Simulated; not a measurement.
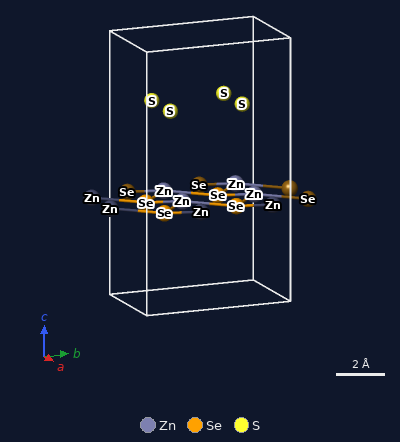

*The input geometry (ball-and-stick view of the 2 × 2 repeat of the cell, with the vacuum cut short, seen slightly off an axis; neighbours outside the cell are drawn fainter). An atom can appear more than once, as a periodic image.*

**Single-point calculation of ZnSeS**

System: ZnSeS (slab, 3 atoms in the cell).
Method: DFT PBE+D3(BJ), scalar-relativistic, plane waves, PAW, PAW set soft_1, spin-polarised.

Figures and captions count atoms from 1; the log counts them from 0 in places.

Input file
```yaml
crystal:
  lattice:
    - [4.0653986973, 0.0, 0.0]
    - [-2.0326993487, 3.5207385483, 0.0]
    - [0.0, 0.0, 17.256247732]
  atoms:
    - { symbol: Zn, position: [0.3333333333, 0.6666666667, 0.2466496656] }
    - { symbol: Se, position: [0.6666666667, 0.3333333333, 0.2318001029] }
    - { symbol: S, position: [0.5555555556, 0.4444444444, 0.4801882692], spin: 2.0 }
basis:
  ecutwfc: 420
kpoints:
  mp_grid: { grid: [9, 9, 1] }
hamiltonian:
  xc: pbe
  pseudopotentials: { kind: paw, paw: { folder: soft_1 } }
  dispersion: d3bj
scf:
  occupations: { method: gaussian, width: 0.05 }
output:
  forces: true
  eigenvalues: true
  populations: true
magnetization:
  spin_polarized: true
efield:
  axis: 3
  dipole_correction: true
  ramp_width: 0.04
```

Command:
```bash
dft run input.yaml --threads 1 --pin off --max-ram 3072MiB --backend cpu --events-out ev --progress --plain --runs-dir out
```

Log
```
Engine: dft, x86_64-unknown-linux-gnu
Pseudopotentials: kind: paw
Pseudopotential: Zn, paw, valence charge 12, recommended cutoff 420 eV (normal), [file]
Pseudopotential: Se, paw, valence charge 16, recommended cutoff 420 eV (normal), [file]
Pseudopotential: S, paw, valence charge 6, recommended cutoff 420 eV (normal), [file]
Functional definition: PBE
  parameter kappa = 0.804
  parameter beta = 0.06672455060314922
  exchange = pbe_x(kappa = kappa, mu = beta*pi^2/3)
  correlation = pbe_c(beta = beta)
Crystal: 3 atoms, lattice volume = 246.992 Å³
Basis set: ecut = 420 eV, 4833 PW (Γ), exchange–correlation on 60×60×240 points (8 copies of the dense FFT grid, shifted against one another)
Bands: 22, of which v1, the nominal top of the filled ones, is band 17 counted from 1 (16 counted from 0)
Symmetry: 2 space group operations
k-points: 25 of 81 (time reversal used)
Non-local potential: Zn, projectors of the file, l = 0: 2, l = 1: 2, l = 2: 3, l = 3: 1
Non-local potential: Se, projectors of the file, l = 0: 2, l = 1: 2, l = 2: 3, l = 3: 1
Non-local potential: S, projectors of the file, l = 0: 2, l = 1: 2, l = 2: 1
PAW form: soft (Blöchl's): semilocal exchange-correlation on the pseudo side does not see the compensation charge
PAW one-centre angular grid: Zn, 590 points (default); XC on 64 Gauss nodes
PAW one-centre angular grid: Se, 590 points (default); XC on 64 Gauss nodes
PAW one-centre angular grid: S, 110 points (default); XC on 64 Gauss nodes
Starting moments: Σ|m| = 2 μB on 1 of 3 sites
Initial wavefunctions: pseudopotential atomic-orbital guess
Functional: x = pbe(κ = 0.804, μ = 0.2195149727645171), c = pbe(β = 0.06672455060314922)
SCF iter   1: F=—  HF=-9689.206447 eV  |F-HF|=—  |Δ(HF+E_count)|=         —  Δρ=9.22e-3 (↑9.14e-3 ↓9.22e-3)  dr2=1.41e0  dr2_m=5.27e-3  M=2.000 μB ∫|m|=2.003 μB  β_m=1.00  ethr=3.10e-3  p=0.000 e·Å  D=7.35e-6 V/Å  ΔV_dip=-0.00 eV  dr2_dipole=5.09e-3  V_vac-E_F(+/−)=6.18/6.18 eV  ⟨swp⟩=7.9  Hψ=6415  notcnv=0
efield: sawtooth ramp at fractional position 0.8360 (placed from the atoms, in the widest stretch of the axis that holds none; the zero of the levels goes with the place), width 0.0400; the density the first Hamiltonian is built on has a dipole p = 0.000 e·Å; the dipole correction subtracts the counter field D = 7.35e-6 V/Å, which shifts the + side's vacuum level by -0.00 eV against the − side's; the planar-averaged density in the ramp window peaks in size at 9.7e-6 e/Å³
preconditioner: auto → Resta (q_TF=auto, 1.960 Å⁻¹)  ε∞=2.5  [insulator: Δε(μ)=0.084 eV  Ē_g=9.311 eV  σ=0.050 eV  W_gap=0.63  n_scr=40 (ndim 8)  ℏωp=11.6 eV  f_vac=0.567  D(μ)=1.47/eV (n_scr^D=4)  ε∞_Penn≈2.5  vacuum switching on, ρ_ref=6.3e-3 e/Å³]
spin=Collinear: Resta preconditioning applied to the charge; magnetization (m = ρ↑ − ρ↓) channel mixes plain (no charge-response kernel on spin).
SCF iter   2: F=—  HF=-9688.902645 eV  |F-HF|=—  |Δ(HF+E_count)|=   3.04e-1  Δρ=5.44e-3 (↑5.05e-3 ↓5.44e-3)  dr2=3.79e-1  dr2_m=2.56e-3  M=2.000 μB ∫|m|=2.006 μB  β_m=0.30  ethr=3.10e-3  p=0.014 e·Å  D=1.02e-2 V/Å  ΔV_dip=-0.18 eV  dr2_dipole=3.66e-3  V_vac-E_F(+/−)=6.14/6.31 eV  ⟨swp⟩=2.8  Hψ=2202  notcnv=0  defer=22  κ⁻¹=1.0e0(r=1)
preconditioner: auto → LDOS  [metal: Δε(μ)=0.020 eV  Ē_g=9.597 eV  σ=0.050 eV  W_gap=0.22  n_scr=40 (ndim 8)  ℏωp=11.6 eV  f_vac=0.568  D(μ)=3.40/eV (n_scr^D=8)]
spin=Collinear: LDOS preconditioning applied to the charge; magnetization (m = ρ↑ − ρ↓) channel mixes plain (no charge-response kernel on spin).
SCF iter   3: F=—  HF=-9688.808038 eV  |F-HF|=—  |Δ(HF+E_count)|=   9.46e-2  Δρ=2.77e-3 (↑2.56e-3 ↓2.77e-3)  dr2=8.26e-2  dr2_m=1.25e-3  M=2.000 μB ∫|m|=2.007 μB  β_m=0.30  ethr=1.11e-3  p=-0.001 e·Å  D=-5.09e-4 V/Å  ΔV_dip=0.01 eV  dr2_dipole=1.11e-2  V_vac-E_F(+/−)=6.11/6.10 eV  ⟨swp⟩=2.8  Hψ=1942  notcnv=0  defer=30  κ⁻¹=7.8e-2(r=2)
SCF iter   4: F=—  HF=-9688.796778 eV  |F-HF|=—  |Δ(HF+E_count)|=   1.13e-2  Δρ=1.39e-3 (↑1.31e-3 ↓1.39e-3)  dr2=1.55e-2  dr2_m=4.62e-4  M=2.000 μB ∫|m|=2.009 μB  β_m=1.00  ethr=2.43e-4  p=-0.021 e·Å  D=-1.53e-2 V/Å  ΔV_dip=0.26 eV  dr2_dipole=1.73e-3  V_vac-E_F(+/−)=6.10/5.84 eV  ⟨swp⟩=2.7  Hψ=1616  notcnv=0  defer=30  κ⁻¹=2.4e-2(r=3)
SCF iter   5: F=—  HF=-9688.799125 eV  |F-HF|=—  |Δ(HF+E_count)|=   2.35e-3  Δρ=8.39e-4 (↑5.31e-4 ↓8.39e-4)  dr2=3.35e-3  dr2_m=4.02e-4  M=2.000 μB ∫|m|=2.012 μB  β_m=1.00  ethr=4.57e-5  p=-0.030 e·Å  D=-2.21e-2 V/Å  ΔV_dip=0.38 eV  dr2_dipole=2.24e-5  V_vac-E_F(+/−)=6.09/5.71 eV  ⟨swp⟩=2.8  Hψ=2226  notcnv=0  defer=27  κ⁻¹=1.9e-3(r=4)
SCF iter   6: F=—  HF=-9688.801133 eV  |F-HF|=—  |Δ(HF+E_count)|=   2.01e-3  Δρ=8.30e-4 (↑2.99e-4 ↓8.30e-4)  dr2=3.16e-3  dr2_m=2.90e-4  M=2.000 μB ∫|m|=2.012 μB  β_m=1.00  ethr=9.84e-6  p=-0.032 e·Å  D=-2.34e-2 V/Å  ΔV_dip=0.40 eV  dr2_dipole=4.90e-5  V_vac-E_F(+/−)=6.08/5.67 eV  ⟨swp⟩=2.0  Hψ=1571  notcnv=0  defer=27  κ⁻¹=4.0e-5(r=5)
SCF iter   7: F=—  HF=-9688.803890 eV  |F-HF|=—  |Δ(HF+E_count)|=   2.76e-3  Δρ=1.37e-3 (↑7.22e-4 ↓1.37e-3)  dr2=1.09e-2  dr2_m=2.86e-4  M=2.000 μB ∫|m|=2.011 μB  β_m=1.00  ethr=9.30e-6  p=-0.033 e·Å  D=-2.44e-2 V/Å  ΔV_dip=0.42 eV  dr2_dipole=1.63e-4  V_vac-E_F(+/−)=6.09/5.67 eV  ⟨swp⟩=1.5  Hψ=1349  notcnv=0  defer=27  κ⁻¹=2.9e-5(r=6)
SCF iter   8: F=—  HF=-9688.802402 eV  |F-HF|=—  |Δ(HF+E_count)|=   1.49e-3  Δρ=5.26e-4 (↑2.53e-4 ↓5.26e-4)  dr2=1.74e-3  dr2_m=6.16e-5  M=2.000 μB ∫|m|=2.011 μB  β_m=1.00  ethr=9.30e-6  p=-0.028 e·Å  D=-2.05e-2 V/Å  ΔV_dip=0.35 eV  dr2_dipole=3.52e-5  V_vac-E_F(+/−)=6.03/5.68 eV  ⟨swp⟩=2.6  Hψ=1903  notcnv=0  defer=27  κ⁻¹=8.4e-6(r=7)
SCF iter   9: F=—  HF=-9688.802869 eV  |F-HF|=—  |Δ(HF+E_count)|=   4.67e-4  Δρ=6.92e-4 (↑4.17e-4 ↓6.92e-4)  dr2=3.27e-3  dr2_m=5.59e-5  M=2.000 μB ∫|m|=2.011 μB  β_m=1.20  ethr=5.13e-6  p=-0.028 e·Å  D=-2.06e-2 V/Å  ΔV_dip=0.36 eV  dr2_dipole=5.40e-5  V_vac-E_F(+/−)=6.03/5.67 eV  ⟨swp⟩=1.5  Hψ=1148  notcnv=0  defer=27
Mixer restart at iter 9: flushing history
spin-set hold released at iteration 9 (site moments contracting): the magnetisation degrees of freedom join the quasi-Newton model from the next iteration; the mixer history was flushed
SCF iter  10: F=—  HF=-9688.802657 eV  |F-HF|=—  |Δ(HF+E_count)|=   2.12e-4  Δρ=5.50e-4 (↑3.50e-4 ↓5.50e-4)  dr2=2.36e-3  dr2_m=3.01e-5  M=2.000 μB ∫|m|=2.011 μB  β_m=0.54  ethr=5.13e-6  p=-0.027 e·Å  D=-1.95e-2 V/Å  ΔV_dip=0.34 eV  dr2_dipole=3.72e-5  V_vac-E_F(+/−)=6.01/5.67 eV  ⟨swp⟩=1.6  Hψ=1356  notcnv=0  defer=27
density mixer auto → msr1: a metal under ldos (density of states about μ 0.82 of a free-electron gas's, 40 screened modes)
SCF iter  11: F=—  HF=-9688.801830 eV  |F-HF|=—  |Δ(HF+E_count)|=   8.26e-4  Δρ=1.49e-4 (↑1.49e-4 ↓1.33e-4)  dr2=2.23e-4  dr2_m=2.45e-5  M=2.000 μB ∫|m|=2.011 μB  β_m=0.72  ethr=5.13e-6  p=-0.022 e·Å  D=-1.58e-2 V/Å  ΔV_dip=0.27 eV  dr2_dipole=1.05e-5  V_vac-E_F(+/−)=5.93/5.66 eV  ⟨swp⟩=2.5  Hψ=1733  notcnv=0  defer=27
SCF iter  12: F=—  HF=-9688.801932 eV  |F-HF|=—  |Δ(HF+E_count)|=   1.01e-4  Δρ=1.82e-4 (↑5.44e-5 ↓1.82e-4)  dr2=8.98e-5  dr2_m=2.37e-5  M=2.000 μB ∫|m|=2.011 μB  β_m=0.79  ethr=6.55e-7  p=-0.019 e·Å  D=-1.40e-2 V/Å  ΔV_dip=0.24 eV  dr2_dipole=5.82e-6  V_vac-E_F(+/−)=5.91/5.67 eV  ⟨swp⟩=2.0  Hψ=1832  notcnv=0  defer=27
SCF iter  13: F=—  HF=-9688.802056 eV  |F-HF|=—  |Δ(HF+E_count)|=   1.25e-4  Δρ=1.32e-4 (↑3.72e-5 ↓1.32e-4)  dr2=4.74e-5  dr2_m=1.23e-5  M=2.000 μB ∫|m|=2.011 μB  β_m=0.78  ethr=2.64e-7  p=-0.021 e·Å  D=-1.51e-2 V/Å  ΔV_dip=0.26 eV  dr2_dipole=5.88e-6  V_vac-E_F(+/−)=5.91/5.65 eV  ⟨swp⟩=3.5  Hψ=2328  notcnv=0  defer=27
SCF iter  14: F=—  HF=-9688.802131 eV  |F-HF|=—  |Δ(HF+E_count)|=   7.48e-5  Δρ=6.94e-5 (↑2.61e-5 ↓6.94e-5)  dr2=8.42e-6  dr2_m=3.97e-6  M=2.000 μB ∫|m|=2.011 μB  β_m=0.82  ethr=1.40e-7  p=-0.021 e·Å  D=-1.50e-2 V/Å  ΔV_dip=0.26 eV  dr2_dipole=1.19e-8  V_vac-E_F(+/−)=5.92/5.66 eV  ⟨swp⟩=2.7  Hψ=1886  notcnv=0  defer=27
SCF iter  15: F=—  HF=-9688.802150 eV  |F-HF|=—  |Δ(HF+E_count)|=   1.91e-5  Δρ=5.19e-5 (↑2.61e-5 ↓5.19e-5)  dr2=6.66e-6  dr2_m=1.78e-6  M=2.000 μB ∫|m|=2.011 μB  β_m=0.75  ethr=2.48e-8  p=-0.021 e·Å  D=-1.53e-2 V/Å  ΔV_dip=0.26 eV  dr2_dipole=4.38e-8  V_vac-E_F(+/−)=5.93/5.66 eV  ⟨swp⟩=2.6  Hψ=2213  notcnv=0  defer=27
SCF iter  16: F=—  HF=-9688.802162 eV  |F-HF|=—  |Δ(HF+E_count)|=   1.19e-5  Δρ=2.41e-5 (↑1.20e-5 ↓2.41e-5)  dr2=1.77e-6  dr2_m=3.99e-7  M=2.000 μB ∫|m|=2.011 μB  β_m=0.68  ethr=1.96e-8  p=-0.021 e·Å  D=-1.56e-2 V/Å  ΔV_dip=0.27 eV  dr2_dipole=1.05e-8  V_vac-E_F(+/−)=5.94/5.67 eV  ⟨swp⟩=3.0  Hψ=1974  notcnv=0  defer=27
SCF iter  17: F=—  HF=-9688.802164 eV  |F-HF|=—  |Δ(HF+E_count)|=   2.12e-6  Δρ=1.52e-5 (↑5.75e-6 ↓1.52e-5)  dr2=4.42e-7  dr2_m=2.08e-7  M=2.000 μB ∫|m|=2.011 μB  β_m=0.84  ethr=5.19e-9  p=-0.021 e·Å  D=-1.56e-2 V/Å  ΔV_dip=0.27 eV  dr2_dipole=2.46e-8  V_vac-E_F(+/−)=5.94/5.67 eV  ⟨swp⟩=3.0  Hψ=2213  notcnv=0  defer=27
SCF iter  18: F=—  HF=-9688.802166 eV  |F-HF|=—  |Δ(HF+E_count)|=   1.68e-6  Δρ=1.05e-5 (↑3.03e-6 ↓1.05e-5)  dr2=2.75e-7  dr2_m=8.95e-8  M=2.000 μB ∫|m|=2.011 μB  β_m=0.92  ethr=1.30e-9  p=-0.022 e·Å  D=-1.58e-2 V/Å  ΔV_dip=0.27 eV  dr2_dipole=1.97e-8  V_vac-E_F(+/−)=5.94/5.67 eV  ⟨swp⟩=3.0  Hψ=2149  notcnv=0  defer=27
SCF iter  19: F=—  HF=-9688.802166 eV  |F-HF|=—  |Δ(HF+E_count)|=   6.21e-7  Δρ=5.24e-6 (↑1.93e-6 ↓5.24e-6)  dr2=8.22e-8  dr2_m=2.24e-8  M=2.000 μB ∫|m|=2.011 μB  β_m=0.96  ethr=2.94e-10  p=-0.022 e·Å  D=-1.59e-2 V/Å  ΔV_dip=0.27 eV  dr2_dipole=2.62e-10  V_vac-E_F(+/−)=5.94/5.67 eV  ⟨swp⟩=7.5  Hψ=5887  notcnv=0
SCF iter  20: F=—  HF=-9688.802167 eV  |F-HF|=—  |Δ(HF+E_count)|=   1.21e-7  Δρ=2.30e-6 (↑1.04e-6 ↓2.30e-6)  dr2=2.13e-8  dr2_m=4.67e-9  M=2.000 μB ∫|m|=2.011 μB  β_m=0.98  ethr=2.42e-10  p=-0.022 e·Å  D=-1.59e-2 V/Å  ΔV_dip=0.27 eV  dr2_dipole=7.37e-9  V_vac-E_F(+/−)=5.94/5.67 eV  ⟨swp⟩=6.3  Hψ=4768  notcnv=0
SCF iter  21: F=-9688.802167 eV  HF=-9688.802167 eV  |F-HF|=2.35e-9  |Δ(HF+E_count)|=   2.65e-8  Δρ=1.17e-6 (↑5.50e-7 ↓1.17e-6)  dr2=7.64e-9  dr2_m=1.22e-9  M=2.000 μB ∫|m|=2.011 μB  ethr=6.26e-11  p=-0.022 e·Å  D=-1.58e-2 V/Å  ΔV_dip=0.27 eV  dr2_dipole=7.88e-11  V_vac-E_F(+/−)=5.94/5.67 eV  ⟨swp⟩=5.2  Hψ=4515  notcnv=0
SCF 1 converged in 21 iterations: F = -9688.802167 eV  dr2 = 7.64e-9
  greatest PAW one-centre occupation: 1.000 electrons in one spin orbital (limit 2), on the Se atom at site 1 (counted from 0), in its partial waves of l = 2
```

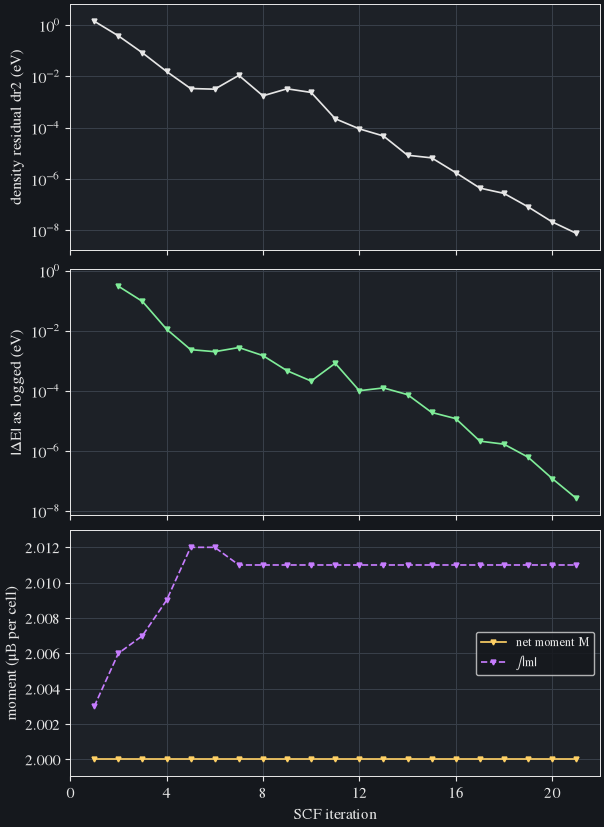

*Convergence of the self-consistent field: density residual dr2, size of the energy change and magnetic moment against the SCF iteration.*

The residual comes down, with one marked jump up, by a factor of about 3, at step 7. The net moment stays at 2.0 μB per cell.

```
SCF converged after 21 iterations
Magnetization: 2.0000 μB (18.0000 up, 16.0000 down)
Absolute magnetization: 2.0102 μB (∫|ρ↑−ρ↓|, with the PAW one-centre terms)
Spin contamination: 0.0041 ħ² per cell (⟨S²⟩ above its minimum at these occupations)
Per-site moments (μB) at R_I (Å): [(0.0006463296797436813, 0.9739559523401022), (0.02227807365332089, 0.9739559523401022), (1.8879376589907535, 1.676976962599515)]
Free energy (F): -9688.802167 eV
Harris-Foulkes:  -9688.802167 eV  (|F-HF|=2.35e-9)
Internal energy: -9688.798250 eV  (E = F + TS)
E sigma→0 (E₀):  -9688.800209 eV
Entropy (-TS):   -0.003916 eV (-1.305 meV/atom)
Fermi energy:    -2.659962 eV
Dipole field:    D = -0.015849 V/Å  (p = -0.021634 e·Å, saw-weighted, corrected)
Work function:   Φ+ = 5.9443 eV   Φ− = 5.6708 eV
Levels:          The Fermi level and band energies are counted from a zero that moves with the ramp; work functions are not
--- Per-component energies (eV) ---
  E_band       = -687.248908
  E_kinetic    = 357.538604
  E_local      = -16253.285879  (includes V_loc(G=0)·N_el)
  E_nonlocal   = 500.484867
  E_hartree    = 7772.170601
  E_xc         = -247.900420
  E_vxc        = -217.782844  (∫ρ·V_xc dr)
  E_paw        = -4636.229336  (= ΣΔE_a)
  E_vpaw       = -617.843754  (= ΣTr[D̂ρ^β])
  E_aug_tail   = -0.000642  (compensation charges beyond the density's cutoff)
  E_efield     = 0.000171  (sawtooth field / dipole correction)
  E_vefield    = -0.698190  (∫n·V_field dr)
  E_ewald      = 2818.826935
  E_disp       = -0.403150  (pairwise vdW)
  E_smearing   = -0.003916  (= −TS)
  E_closure    = -0.000000  (closes the sum)
  Σ components = -9688.802167   (vs F -9688.802167, Δ=0.00e0)
--- Forces (eV/Å), atoms counted from 1 ---
  atom   1  Zn     0.00227058    -0.00131092     0.11033320
  atom   2  Se    -0.01512856     0.00873448     0.03989691
  atom   3  S      0.01286485    -0.00742752    -0.15023586
  max |Σ_I F_I| component: 6.86e-6 eV/Å
--- Band table (eV; the first three rows and the last of 50) ---
  k-point 0 ↑: bands = ["-49.4176", "-49.4176", "-49.3282", "-49.3281", "-49.3042", "-15.3858", "-14.8344", "-9.4468", "-9.4468", "-9.0017", "-9.0014", "-8.9319", "-5.0911", "-4.4200", "-3.5389", "-3.5177", "-3.1358", "-3.1357", "-1.2106", "2.2232", "2.6683", "3.1787"]
  k-point 1 ↑: bands = ["-49.4176", "-49.4176", "-49.3282", "-49.3281", "-49.3042", "-15.3242", "-14.8106", "-9.4446", "-9.4205", "-9.0162", "-9.0025", "-8.9233", "-5.0400", "-4.3674", "-3.9951", "-3.7183", "-3.5583", "-3.3321", "-0.3947", "2.4076", "2.7499", "3.1923"]
  k-point 2 ↑: bands = ["-49.4177", "-49.4175", "-49.3282", "-49.3281", "-49.3041", "-15.1605", "-14.7490", "-9.4243", "-9.3509", "-9.0477", "-9.0049", "-8.9049", "-5.4253", "-4.8673", "-4.1696", "-4.0411", "-3.7776", "-3.6451", "0.4509", "2.4677", "2.8819", "3.3318"]
  k-point 24 ↓: bands = ["-49.4167", "-49.4162", "-49.3217", "-49.3216", "-49.2960", "-14.7850", "-12.6739", "-9.2726", "-9.2070", "-9.0868", "-9.0050", "-8.8504", "-7.2612", "-4.4707", "-3.5353", "-3.3548", "-2.3358", "-2.2084", "0.4495", "1.3959", "4.4603", "4.8698"]
--- Löwdin populations: 3 sites ---
  site symbol       q [e]    m [muB]
     0     Zn     10.7367    -0.0017
     1     Se     17.0525     0.0411
     2      S      6.0313     1.9627
  spilling = 0.005280 (of n_electrons = 34.000000)
```

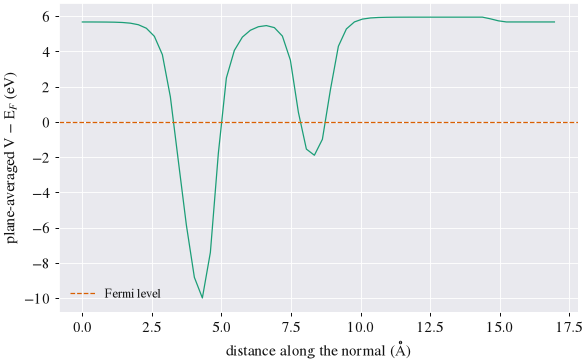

*Plane average of the electrostatic potential energy of an electron across the cell, from the Fermi level.*

The vacuum level lies 5.94 eV above the Fermi level on the upper side and 5.67 eV on the lower.

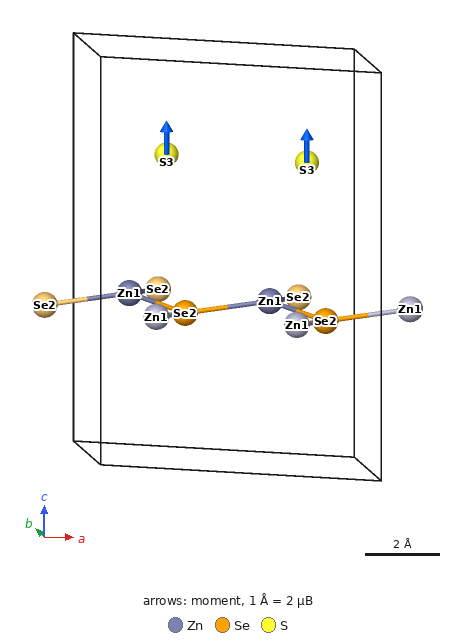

*Magnetic moments of the sites as blue arrows (ball-and-stick view of the 2 × 1 repeat of the cell, with the vacuum cut short, seen slightly off an axis; neighbours outside the cell are drawn fainter; atoms are numbered from 1 in the order of the input); small moments hardly show. The run is collinear, so the axis drawn is arbitrary.*

Site moments: S3 (1.89 μB). They are counted near the atoms and needn't add up to the moment of the cell.

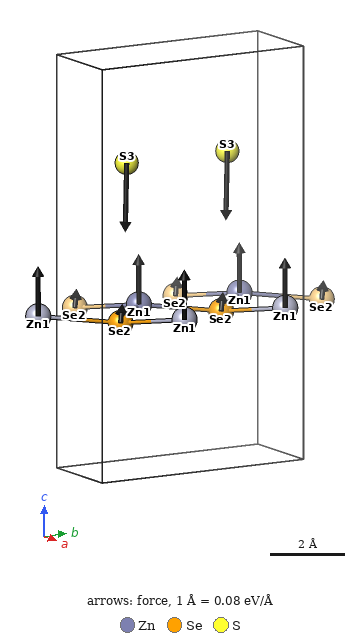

*Forces on the atoms as black arrows (ball-and-stick view of the 1 × 2 repeat of the cell, with the vacuum cut short, seen slightly off an axis; neighbours outside the cell are drawn fainter; atoms are numbered from 1 in the order of the input).*

The largest act on S3 (0.15 eV/Å); Zn1 (0.11 eV/Å). The geometry is not a stationary point of this energy.

Summary

- outcome: converged
- electrons treated: 34
- free energy: −9688.8022 eV
- work function, top face: 5.94 eV
- work function, bottom face: 5.67 eV
- Fermi energy: −2.660 eV
- gap on the k-point mesh: none (metallic)
- net moment of the cell: 2.00 μB
- integrated absolute moment: 2.01 μB
- work function (upper face): 5.94 eV
- largest force (length of the vector): 0.151 eV/Å
- hardware: 1 thread of AMD EPYC (Zen 3), 32 GiB of memory available, shared host
- wall time: 71 s
- peak memory: 0.6 GiB
